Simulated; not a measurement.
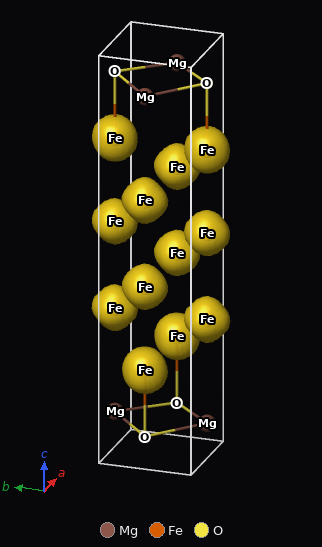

MgFe3O. Isosurface of the magnetisation density (up minus down) at +0.5 e/Å³ (yellow), seen at an oblique angle. Sticks mark near contacts.

Space group P4/nmm; a generated structure, not necessarily the stable one; spin-polarised.

Method: DFT PBE, scalar-relativistic, plane waves, PAW.

The density is the valence pseudo-density of a PAW calculation; it isn't the true density close to the nuclei.

### Which atoms carry the moments, and with what signs?

The largest spin moments sit on Fe: +2.7 μB (×2) and +2.5 μB (×4) in one cell of 10 atoms: parallel main moments (a ferromagnetic arrangement) in this solution. The cell of the calculation (10 atoms) carries 15.5 μB of net spin moment.

Timing: the PBE cell relaxation behind this (10 atoms in its input) took 14 min on one thread of Intel Xeon Platinum 8375C (Ice Lake), with a peak memory of 1.1 GiB. The host was shared, so the time is rough. The program was a development build.
